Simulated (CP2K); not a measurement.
# AlCl (aluminium monochloride): revPBE-D3(BJ)/TZV2P-MOLOPT-PBE-GTH (core potential)

Aim: the vertical singlet–triplet gap of AlCl (aluminium monochloride) at revPBE-D3(BJ)/TZV2P-MOLOPT-PBE-GTH (core potential), from 2 runs. 

Program for the calculation: CP2K 2026.2.

1 further run of the same task is left out (set aside as unsound or not needed).

## Step 1: The system as given

AlCl: 2 atoms, total charge 0, spin state singlet. SMILES: `[Al][Cl]`. The bond length is the measured one.

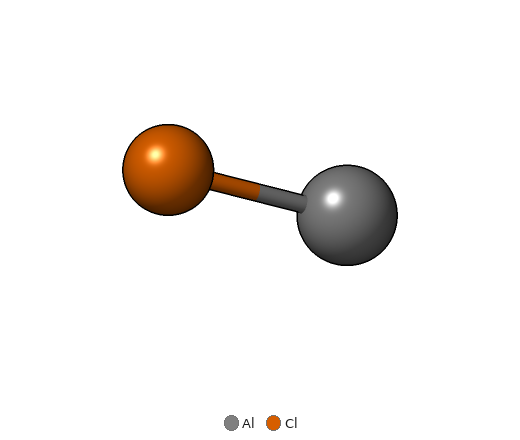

The structure, seen from a chosen angle (aluminium grey, chlorine orange).

## Step 2: The energy at revPBE-D3(BJ)/TZV2P-MOLOPT-PBE-GTH (core potential)

Contents of molecule.xyz:

```xyz
2

Al     0.000000     0.000000     0.000000
Cl     0.000000     0.000000     2.130113
```

Contents of molecule.inp:

```
&GLOBAL
    PROJECT molecule
    RUN_TYPE ENERGY
    PRINT_LEVEL MEDIUM
&END GLOBAL
&FORCE_EVAL
    METHOD QS
    &DFT
        BASIS_SET_FILE_NAME BASIS_MOLOPT_UZH
        POTENTIAL_FILE_NAME POTENTIAL_UZH
        &QS
            METHOD GPW
            EPS_DEFAULT 1.0E-10
        &END QS
        &MGRID
            CUTOFF 400
            REL_CUTOFF 50
            NGRIDS 4
        &END MGRID
        &POISSON
            PERIODIC NONE
            POISSON_SOLVER MULTIPOLE
        &END POISSON
        &SCF
            SCF_GUESS ATOMIC
            EPS_SCF 1.0E-06
            MAX_SCF 30
            &OT
                MINIMIZER DIIS
                PRECONDITIONER FULL_SINGLE_INVERSE
            &END OT
            &OUTER_SCF
                EPS_SCF 1.0E-06
                MAX_SCF 10
            &END OUTER_SCF
        &END SCF
        &XC
            &XC_FUNCTIONAL
                &PBE
                    PARAMETRIZATION REVPBE
                &END PBE
            &END XC_FUNCTIONAL
            &VDW_POTENTIAL
                POTENTIAL_TYPE PAIR_POTENTIAL
                &PAIR_POTENTIAL
                    TYPE DFTD3(BJ)
                    PARAMETER_FILE_NAME dftd3.dat
                    REFERENCE_FUNCTIONAL revPBE
                    R_CUTOFF 15
                &END PAIR_POTENTIAL
            &END VDW_POTENTIAL
        &END XC
        &PRINT
            &MOMENTS
                PERIODIC F
                REFERENCE COM
                MAX_MOMENT 1
            &END MOMENTS
            &MO_CUBES
                NLUMO 5
                NHOMO -1
                WRITE_CUBE F
            &END MO_CUBES
            &HIRSHFELD OFF
            &END HIRSHFELD
        &END PRINT
    &END DFT
    &SUBSYS
        &CELL
            ABC 7 7 9.1
            PERIODIC NONE
        &END CELL
        &TOPOLOGY
            COORD_FILE_NAME molecule.xyz
            COORD_FILE_FORMAT XYZ
            &CENTER_COORDINATES
            &END CENTER_COORDINATES
        &END TOPOLOGY
        &KIND Al
            BASIS_SET TZV2P-MOLOPT-PBE-GTH-q3
            POTENTIAL GTH-PBE-q3
        &END KIND
        &KIND Cl
            BASIS_SET TZV2P-MOLOPT-PBE-GTH-q7
            POTENTIAL GTH-PBE-q7
        &END KIND
    &END SUBSYS
&END FORCE_EVAL
```

On the command line:

```console
$ OMP_NUM_THREADS=1 cp2k.psmp -i molecule.inp > molecule.out 2>&1
```

Output:

```text
CP2K| version string:                                       CP2K version 2026.2
[...]
 GLOBAL| Method name                                                        CP2K
[...]
 GLOBAL| Run type                                                         ENERGY
[...]
 DFT| Spin restricted Kohn-Sham (RKS) calculation                            RKS
 DFT| Multiplicity                                                             1
[...]
 DFT| Charge                                                                   0
[...]
 FUNCTIONAL| PBE:
[...]
 QS| Method:                                                                 GPW
[...]
 QS| Density cutoff [a.u.]:                                                200.0
[...]
 QS| Relative density cutoff [a.u.]:                                        25.0
[...]
                             - Atoms:                                          2
[...]
                             - Spherical basis functions:                     58
[...]
 Number of electrons:                                                         10
[...]
     1 OT DIIS     0.80E-01    0.7     0.22656724       -16.4748471488 -1.65E+01
[...]
    24 OT DIIS     0.80E-01    0.7     0.00000092       -17.0793421732 -9.53E-11
  *** SCF run converged in    24 steps ***
[...]
  Overlap energy of the core charge distribution:               0.00000000019903
  Self energy of the core charge distribution:                -39.34345050389845
  Core Hamiltonian energy:                                      8.79993861500997
  Hartree energy:                                              17.09446279737827
  Exchange-correlation energy:                                 -3.62722674843676
  Dispersion energy:                                           -0.00306633343137
  Total energy:                                               -17.07934217317931
[...]
                     Mulliken Population Analysis
 #  Atom  Element  Kind  Atomic population                           Net charge
       1     Al       1          2.678112                              0.321888
       2     Cl       2          7.321888                             -0.321888
 # Total charge                             10.000000                  0.000000
[...]
  Dipole moment [Debye]
    X= -0.5141994E-04 Y=  0.2245340E-04 Z= -0.1381157E+01  Total=      1.3811566
[...]
 HOMO - LUMO gap [eV] :    3.719765
 ENERGY| Total FORCE_EVAL ( QS ) energy [hartree]            -17.079342173179310
[...]
```

Run time: 18 s. Hardware: 1 thread of Arm Neoverse V1, shared host; peak memory 0.48 GiB.

## Step 3: The triplet

Contents of job.inp:

```
&GLOBAL
 PROJECT_NAME job
 RUN_TYPE ENERGY
 PRINT_LEVEL MEDIUM
&END

&FORCE_EVAL
 METHOD Quickstep
 &DFT
  BASIS_SET_FILE_NAME BASIS_MOLOPT_UZH
  POTENTIAL_FILE_NAME POTENTIAL_UZH
  MULTIPLICITY 3
  UNRESTRICTED_KOHN_SHAM T
  &QS
   METHOD GPW
   EPS_DEFAULT 1.0E-10
  &END
  &MGRID
   CUTOFF 400
   REL_CUTOFF 50
   NGRIDS 4
  &END
  &POISSON
   PERIODIC NONE
   POISSON_SOLVER MULTIPOLE
  &END
  &SCF
   SCF_GUESS ATOMIC
   EPS_SCF 1.0E-06
   MAX_SCF 50
   &OT
    MINIMIZER CG
    PRECONDITIONER FULL_ALL
   &END
   &OUTER_SCF
    EPS_SCF 1.0E-06
    MAX_SCF 5
   &END
  &END
  ! exchange and correlation
  &XC
   &XC_FUNCTIONAL
    &PBE
     PARAMETRIZATION REVPBE
    &END
   &END
   &VDW_POTENTIAL
    POTENTIAL_TYPE PAIR_POTENTIAL
    &PAIR_POTENTIAL
     TYPE DFTD3(BJ)
     PARAMETER_FILE_NAME dftd3.dat
     REFERENCE_FUNCTIONAL revPBE
     R_CUTOFF 15
    &END
   &END
  &END
  ! extra output
  &PRINT
   &MOMENTS
    PERIODIC F
    REFERENCE COM
    MAX_MOMENT 1
   &END
   &MO_CUBES
    NLUMO 3
    NHOMO -1
    WRITE_CUBE F
   &END
   &HIRSHFELD OFF
   &END
  &END
 &END
 ! structure
 &SUBSYS
  ! box in angstrom
  &CELL
   ABC 7 7 9.1
   PERIODIC NONE
  &END
  &COORD
   Al     3.500000     3.500000     3.484944
   Cl     3.500000     3.500000     5.615056
  &END
  &KIND Al
   BASIS_SET TZV2P-MOLOPT-PBE-GTH-q3
   POTENTIAL GTH-PBE-q3
  &END
  &KIND Cl
   BASIS_SET TZV2P-MOLOPT-PBE-GTH-q7
   POTENTIAL GTH-PBE-q7
  &END
 &END
&END
```

On the command line:

```console
$ OMP_NUM_THREADS=1 cp2k.psmp -i job.inp -o job.out
```

Output:

```text
CP2K| version string:                                       CP2K version 2026.2
[...]
 GLOBAL| Method name                                                        CP2K
[...]
 GLOBAL| Run type                                                         ENERGY
[...]
 DFT| Spin unrestricted (spin-polarized) Kohn-Sham calculation               UKS
 DFT| Multiplicity                                                             3
[...]
 DFT| Charge                                                                   0
[...]
 FUNCTIONAL| PBE:
[...]
 QS| Method:                                                                 GPW
[...]
 QS| Density cutoff [a.u.]:                                                200.0
[...]
 QS| Relative density cutoff [a.u.]:                                        25.0
[...]
                             - Atoms:                                          2
[...]
                             - Spherical basis functions:                     58
[...]
 Number of electrons:                                                          6
[...]
     1 OT CG       0.15E+00    1.0     0.06375636       -16.6845793313 -1.67E+01
[...]
    27 OT CG       0.29E+00    1.2     0.00000079       -16.9786267250 -2.69E-10
  *** SCF run converged in    27 steps ***
[...]
  Overlap energy of the core charge distribution:               0.00000000019903
  Self energy of the core charge distribution:                -39.34345050389845
  Core Hamiltonian energy:                                      8.82672674276186
  Hartree energy:                                              17.18473737637464
  Exchange-correlation energy:                                 -3.64357400687552
  Dispersion energy:                                           -0.00306633351894
  Total energy:                                               -16.97862672495738
[...]
                     Mulliken Population Analysis
 #  Atom  Element  Kind  Atomic population (alpha,beta) Net charge  Spin moment
       1     Al       1         2.291181     0.432655     0.276165     1.858526
       2     Cl       2         3.708819     3.567345    -0.276165     0.141474
 # Total charge and spin        6.000000     4.000000    -0.000000     2.000000
[...]
  Dipole moment [Debye]
    X= -0.2191127E-06 Y= -0.2539466E-04 Z= -0.1908419E+01  Total=      1.9084191
[...]
 HOMO - LUMO gap [eV] :    3.092351
 ENERGY| Total FORCE_EVAL ( QS ) energy [hartree]            -16.978626724957380
[...]
```

Wall time 50 s (1 thread of Arm Neoverse V1, shared host); peak memory 0.59 GiB.

## Step 4: Outcome

Level: revPBE-D3(BJ)/TZV2P-MOLOPT-PBE-GTH (core potential).

```
                                        quantity         value
                           singlet: total energy  -17.07934 Eh
                          singlet: dipole moment        1.38 D
                            singlet: HOMO energy      -5.89 eV
                            singlet: LUMO energy      -2.17 eV
                          singlet: HOMO–LUMO gap       3.72 eV
                      singlet: dispersion energy  -8.05 kJ/mol
                           triplet: total energy  -16.97863 Eh
                          triplet: dipole moment        1.91 D
     triplet: HOMO energy (highest over α and β)      -3.18 eV
                      triplet: dispersion energy  -8.05 kJ/mol
                                   triplet: ⟨S²⟩         2.003
vertical energy of the triplet above the singlet      2.741 eV
```

**Reading.** At this shape the triplet lies 2.74 eV (63 kcal/mol) above the singlet.
